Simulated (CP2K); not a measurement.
# r2SCAN/TZV2P-MOLOPT-SCAN-GTH (core potential) run of KLi (Lithium Potassium)

What is the energy change on altering one bond length of KLi (Lithium Potassium) at r2SCAN/TZV2P-MOLOPT-SCAN-GTH (core potential)? 

The calculation is run with CP2K 2026.2.

1 further run of the same task is left out (set aside as unsound or not needed).

## Step 1: The system as given

The species is KLi (2 atoms), meant as a singlet with charge 0. SMILES: `[Li][K]`. The bond length is the measured one.

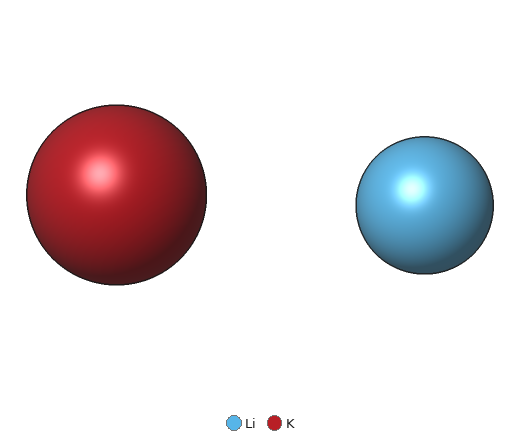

Viewed from a chosen angle; lithium blue, potassium red.

## Step 2: The energy at r2SCAN/TZV2P-MOLOPT-SCAN-GTH (core potential)

File run.inp:

```
&force_eval
   method Quickstep
   &dft
      basis_set_file_name BASIS_MOLOPT_UZH
      potential_file_name POTENTIAL_UZH
      &qs
         method GPW
         eps_default 1.0E-10
      &end qs
      &mgrid
         cutoff 550
         rel_cutoff 50
         ngrids 4
      &end mgrid
      &poisson
         periodic NONE
         poisson_solver MULTIPOLE
      &end poisson
      &scf
         scf_guess ATOMIC
         eps_scf 1.0E-06
         max_scf 30
         &ot
            minimizer DIIS
            preconditioner FULL_ALL
         &end ot
         &outer_scf
            eps_scf 1.0E-06
            max_scf 8
         &end outer_scf
      &end scf
      &xc
         &xc_functional
            &mgga_x_r2scan
            &end mgga_x_r2scan
            &mgga_c_r2scan
            &end mgga_c_r2scan
         &end xc_functional
      &end xc
      &print
         &moments
            periodic F
            reference COM
            max_moment 1
         &end moments
         &mo_cubes
            nlumo 5
            nhomo -1
            write_cube F
         &end mo_cubes
         &hirshfeld OFF
         &end hirshfeld
      &end print
   &end dft
   &subsys
      &cell
         abc 9.4 9.4 12.7
         periodic NONE
      &end cell
      &coord
         SCALED T
         Li   0.50000000   0.50000000   0.37125984
         K    0.50000000   0.50000000   0.62874016
      &end coord
      &kind Li
         basis_set TZV2P-MOLOPT-SCAN-GTH-q3
         potential GTH-SCAN-q3
      &end kind
      &kind K
         basis_set TZV2P-MOLOPT-SCAN-GTH-q9
         potential GTH-SCAN-q9
      &end kind
   &end subsys
&end force_eval
&global
   project_name run
   run_type ENERGY
   print_level MEDIUM
&end global
```

Started as:

```console
$ OMP_NUM_THREADS=1 cp2k.psmp -i run.inp -o run.out
```

Log:

```text
CP2K| version string:                                       CP2K version 2026.2
 CP2K| Input file name                                                   run.inp

 GLOBAL| Basis set file name                                    BASIS_MOLOPT_UZH
 GLOBAL| Potential file name                                       POTENTIAL_UZH
 GLOBAL| Coordinate file name                                      __STD_INPUT__
 GLOBAL| Method name                                                        CP2K
 GLOBAL| Project name                                                        run
 GLOBAL| Run type                                                         ENERGY
 GLOBAL| FFT library                                                       FFTW3
 GLOBAL| Diagonalization library                                       ScaLAPACK
 GLOBAL| Global print level                                               MEDIUM
 GLOBAL| Total number of message passing processes                             1
 GLOBAL| Number of threads for this process                                    1
 GLOBAL| CPU model name                                                  UNKNOWN

 CELL| Volume [angstrom^3]:                                          1122.172000
 CELL| Vector a [angstrom]:       9.400     0.000     0.000   |a| =     9.400000
 CELL| Vector b [angstrom]:       0.000     9.400     0.000   |b| =     9.400000
 CELL| Vector c [angstrom]:       0.000     0.000    12.700   |c| =    12.700000
 CELL| Angle (b,c), alpha [degree]:                                    90.000000
 CELL| Angle (a,c), beta  [degree]:                                    90.000000
 CELL| Angle (a,b), gamma [degree]:                                    90.000000
 CELL| Numerically orthorhombic:                                             YES
 CELL| Periodicity                                                          NONE

 GENERATE|  Preliminary Number of Bonds generated:                             0
 GENERATE|  Achieved consistency in connectivity generation.

 PW_GRID| Information for grid number                                          1
 PW_GRID| Cutoff [a.u.]                                                     19.7
 PW_GRID| spherical cutoff:                                                   NO
 PW_GRID|   Bounds   1              0      49                Points:          50
 PW_GRID|   Bounds   2              0      49                Points:          50
 PW_GRID|   Bounds   3              0      49                Points:          50
 PW_GRID| Volume element (a.u.^3)  0.6058E-01     Volume (a.u.^3)      7572.7921
 PW_GRID| Grid span                                                    HALFSPACE

 DFT| Spin restricted Kohn-Sham (RKS) calculation                            RKS
 DFT| Multiplicity                                                             1
 DFT| Number of spin states                                                    1
 DFT| Charge                                                                   0
 DFT| Self-interaction correction (SIC)                                       NO
 DFT| Cutoffs: density                                              1.000000E-10
 DFT|          gradient                                             1.000000E-10
 DFT|          tau                                                  1.000000E-10
 DFT|          cutoff_smoothing_range                               0.000000E+00
 DFT| XC density smoothing                                                  NONE
 DFT| XC derivatives                                                          PW

 FUNCTIONAL| MGGA_X_R2SCAN:
 FUNCTIONAL| {scale=1.000, spin-unpolarized}
 FUNCTIONAL| MGGA_C_R2SCAN:
 FUNCTIONAL| {scale=1.000, spin-unpolarized}

 QS| Method:                                                                 GPW
 QS| Density plane wave grid type                        NON-SPHERICAL FULLSPACE
 QS| Number of grid levels:                                                    4
 QS| Density cutoff [a.u.]:                                                275.0
 QS| Multi grid cutoff [a.u.]: 1) grid level                               275.0
 QS|                           2) grid level                                91.7
 QS|                           3) grid level                                30.6
 QS|                           4) grid level                                10.2
 QS| Grid level progression factor:                                          3.0
 QS| Relative density cutoff [a.u.]:                                        25.0
 QS| Interaction thresholds: eps_pgf_orb:                                1.0E-05
 QS|                         eps_filter_matrix:                          0.0E+00
 QS|                         eps_core_charge:                            1.0E-12
 QS|                         eps_rho_gspace:                             1.0E-10
 QS|                         eps_rho_rspace:                             1.0E-10
 QS|                         eps_gvg_rspace:                             1.0E-05
 QS|                         eps_ppl:                                    1.0E-02
 QS|                         eps_ppnl:                                   1.0E-07

 ATOMIC KIND INFORMATION

  1. Atomic kind: Li                                    Number of atoms:       1

     Orbital Basis Set                                  TZV2P-MOLOPT-SCAN-GTH-q3

       Number of orbital shell sets:                                           1
       Number of orbital shells:                                               7
       Number of primitive Cartesian functions:                                5
       Number of Cartesian basis functions:                                   16
       Number of spherical basis functions:                                   15
       Norm type:                                                              2

       Atomic covalent radius [Angstrom]:                                  1.230

       Atomic van der Waals radius [Angstrom]:                             1.820

     GTH Potential information for                                   GTH-SCAN-q3
       Gaussian exponent of the core charge distribution:               3.109376
       Electronic configuration (s p d ...):                       3   0   0   0

  2. Atomic kind: K                                     Number of atoms:       1

     Orbital Basis Set                                  TZV2P-MOLOPT-SCAN-GTH-q9

       Number of orbital shell sets:                                           1
       Number of orbital shells:                                               9
       Number of primitive Cartesian functions:                                6
       Number of Cartesian basis functions:                                   25
       Number of spherical basis functions:                                   23
       Norm type:                                                              2

       Atomic covalent radius [Angstrom]:                                  2.030

       Atomic van der Waals radius [Angstrom]:                             2.750

     GTH Potential information for                                   GTH-SCAN-q9
       Gaussian exponent of the core charge distribution:               3.422572
       Electronic configuration (s p d ...):                       3   6   0   0

 MOLECULE KIND INFORMATION

 All atoms are their own molecule, skipping detailed information

 TOTAL NUMBERS AND MAXIMUM NUMBERS

  Total number of            - Atomic kinds:                                   2
                             - Atoms:                                          2
                             - Shell sets:                                     2
                             - Shells:                                        16
                             - Primitive Cartesian functions:                 11
                             - Cartesian basis functions:                     41
                             - Spherical basis functions:                     38

  Maximum angular momentum of- Orbital basis functions:                        2
                             - Local part of the GTH pseudopotential:          6
                             - Non-local part of the GTH pseudopotential:      3

 MODULE QUICKSTEP: ATOMIC COORDINATES IN ANGSTROM

   Atom Kind Element         X             Y             Z       Z(eff)     Mass
      1    1 Li    3      4.700000      4.700000      4.715000   3.0000   6.9410
      2    2 K    19      4.700000      4.700000      7.985000   9.0000  39.0983

 SCF PARAMETERS         Density guess:                                    ATOMIC
                        --------------------------------------------------------
                        max_scf:                                              30
                        max_scf_history:                                       0
                        max_diis:                                              4
                        --------------------------------------------------------
                        eps_scf:                                        1.00E-06
                        eps_scf_history:                                0.00E+00
                        eps_diis:                                       0.00E+00
                        eps_eigval:                                     1.00E-05
                        --------------------------------------------------------
                        level_shift [a.u.]:                             0.000000
                        --------------------------------------------------------
                        Outer loop SCF in use
                        No variables optimised in outer loop
                        eps_scf                                         1.00E-06
                        max_scf                                                8
                        No outer loop optimization
                        step_size                                       5.00E-01

 PW_GRID| Information for grid number                                          2
 PW_GRID| Cutoff [a.u.]                                                    275.0
 PW_GRID| spherical cutoff:                                                   NO
 PW_GRID|   Bounds   1            -67      67                Points:         135
 PW_GRID|   Bounds   2            -67      67                Points:         135
 PW_GRID|   Bounds   3            -90      89                Points:         180
 PW_GRID| Volume element (a.u.^3)  0.2308E-02     Volume (a.u.^3)      7572.7921
 PW_GRID| Grid span                                                    FULLSPACE
 [... coarser grids ...]

 POISSON| Solver                                             MULTIPOLE (Bloechl)
 POISSON| Periodicity                                                       NONE

 Extrapolation method: initial_guess

 Atomic guess: The first density matrix is obtained in terms of atomic orbitals
               and electronic configurations assigned to each atomic kind

 [... atomic calculations of the guess ...]

 Re-scaling the density matrix to get the right number of electrons
                  # Electrons              Trace(P)               Scaling factor
                           12                12.000                        1.000

 Number of electrons:                                                         12
 Number of occupied orbitals:                                                  6
 Number of molecular orbitals:                                                 6

 Number of orbital functions:                                                 38
 Number of independent orbital functions:                                     38

 SCF WAVEFUNCTION OPTIMIZATION

  ----------------------------------- OT ---------------------------------------
  Minimizer      : DIIS                : direct inversion
                                         in the iterative subspace
                                         using   7 DIIS vectors
                                         safer DIIS on
  Preconditioner : FULL_ALL            : diagonalization, state selective
  Precond_solver : DEFAULT
  stepsize       :    0.15000000                  energy_gap     :    0.08000000
  eps_taylor     :   0.10000E-15                  max_taylor     :             4
  ----------------------------------- OT ---------------------------------------

  Step     Update method      Time    Convergence         Total energy    Change
  ------------------------------------------------------------------------------
  Decoupling Energy:                                               0.0009567417
     1 OT DIIS     0.15E+00    3.2     0.13915422       -35.2626849888 -3.53E+01
  Decoupling Energy:                                               0.0000655768
     2 OT DIIS     0.15E+00    3.7     0.03178935       -35.6385646101 -3.76E-01
  Decoupling Energy:                                               0.0001065865
     3 OT DIIS     0.15E+00    3.7     0.00874592       -35.6565694420 -1.80E-02
  Decoupling Energy:                                               0.0001169292
     4 OT DIIS     0.15E+00    3.7     0.00237896       -35.6578517811 -1.28E-03
  Decoupling Energy:                                               0.0001249213
     5 OT DIIS     0.15E+00    3.7     0.00086748       -35.6579905442 -1.39E-04
  Decoupling Energy:                                               0.0001289129
     6 OT DIIS     0.15E+00    3.7     0.00024395       -35.6580141390 -2.36E-05
  Decoupling Energy:                                               0.0001300368
     7 OT DIIS     0.15E+00    3.7     0.00010221       -35.6580158064 -1.67E-06
  Decoupling Energy:                                               0.0001307819
     8 OT DIIS     0.15E+00    3.8     0.00002526       -35.6580162340 -4.28E-07
  Decoupling Energy:                                               0.0001309427
     9 OT DIIS     0.15E+00    3.8     0.00000818       -35.6580162562 -2.23E-08
  Decoupling Energy:                                               0.0001310099
    10 OT DIIS     0.15E+00    3.8     0.00000257       -35.6580162580 -1.82E-09
  Decoupling Energy:                                               0.0001310169
    11 OT DIIS     0.15E+00    3.8     0.00000073       -35.6580162581 -2.33E-11

  *** SCF run converged in    11 steps ***

  Electronic density on regular grids:        -12.0000000000        0.0000000000
  Core density on regular grids:               11.9999999990       -0.0000000010
  Total charge density on r-space grids:       -0.0000000010
  Total charge density g-space grids:          -0.0000000010

  Overlap energy of the core charge distribution:               0.00000000000000
  Self energy of the core charge distribution:                -66.11337399118888
  Core Hamiltonian energy:                                     14.16069002863001
  Hartree energy:                                              22.40409960497604
  Exchange-correlation energy:                                 -6.10943190048446

  Total energy:                                               -35.65801625806729

  outer SCF iter =    1 RMS gradient =   0.73E-06 energy =        -35.6580162581
  outer SCF loop converged in   1 iterations or   11 steps

 !-----------------------------------------------------------------------------!
                     Mulliken Population Analysis

 #  Atom  Element  Kind  Atomic population                           Net charge
       1     Li       1          3.125780                             -0.125780
       2     K        2          8.874220                              0.125780
 # Total charge                             12.000000                  0.000000

 !-----------------------------------------------------------------------------!

 ELECTRIC/MAGNETIC MOMENTS
  Reference Point [Bohr]              8.88171282      8.88171282     14.15784074
  Charges
    Electronic=    -12.00000000    Core=    12.00000000    Total=     0.00000000
  Dipoles are based on the traditional operator.
  Dipole moment [Debye]
    X=  0.2032794E-04 Y=  0.3057341E-04 Z=  0.3219996E+01  Total=      3.2199956

  Eigenvalues of the occupied subspace spin            1
 ---------------------------------------------
      -1.90988953     -1.33749052     -0.70335030     -0.70335030
      -0.70221159     -0.09603060
 Fermi Energy [eV] :   -2.613126

  Using OT eigensolver for additional unoccupied orbitals spin            1
  Lowest Eigenvalues of the unoccupied subspace spin            1
 -----------------------------------------------------
 OT| Eigensolver reached convergence in 159 iterations
      -0.04671949     -0.01978076     -0.01978074     -0.00002935
       0.02327613

 HOMO - LUMO gap [eV] :    1.341824

 ENERGY| Total FORCE_EVAL ( QS ) energy [hartree]            -35.658016258067292

 MEMORY| Estimated peak process memory [MiB]                                1336

 -------------------------------------------------------------------------------
 ----                             MULTIGRID INFO                            ----
 -------------------------------------------------------------------------------
 count for grid        1:           7983          cutoff [a.u.]          275.00
 count for grid        2:          12559          cutoff [a.u.]           91.67
 count for grid        3:           6157          cutoff [a.u.]           30.56
 count for grid        4:           5427          cutoff [a.u.]           10.19
 total gridlevel count  :          32126

 -------------------------------------------------------------------------------
 -                                                                             -
 -                                T I M I N G                                  -
 -                                                                             -
 -------------------------------------------------------------------------------
 SUBROUTINE                       CALLS  ASD         SELF TIME        TOTAL TIME
                                MAXIMUM       AVERAGE  MAXIMUM  AVERAGE  MAXIMUM
 CP2K                                 1  1.0    0.168    0.168   43.693   43.693
 qs_energies                          1  2.0    0.000    0.000   42.885   42.885
 scf_env_do_scf                       1  3.0    0.000    0.000   41.278   41.278
 scf_env_do_scf_inner_loop           11  4.0    0.001    0.001   38.045   38.045
 qs_ks_update_qs_env                 12  5.0    0.000    0.000   34.123   34.123
 rebuild_ks_matrix                   11  6.0    0.000    0.000   34.123   34.123
 qs_ks_build_kohn_sham_matrix        11  7.0    0.001    0.001   34.123   34.123
 qs_vxc_create                       11  8.0    0.000    0.000   27.745   27.745
 xc_vxc_pw_create                    11  9.0    0.170    0.170   27.744   27.744
 fft_wrap_pw1pw2                    297  9.9    0.005    0.005   22.617   22.617
 fft_wrap_pw1pw2_280                159 11.3    2.032    2.032   21.639   21.639
 xc_rho_set_and_dset_create          11 10.0    0.134    0.134   20.641   20.641
 xc_functional_eval                  22 11.0    0.000    0.000   16.526   16.526
 libxc_lda_eval                      22 12.0   16.525   16.525   16.525   16.525
 fft3d_s                            298 11.9   12.620   12.620   12.629   12.629
 -------------------------------------------------------------------------------

 -------------------------------------------------------------------------------
```

It took 44 s on 1 thread of Arm Neoverse V1, shared host; peak memory 1.4 GiB.

(Continued in part 2 of 2.)
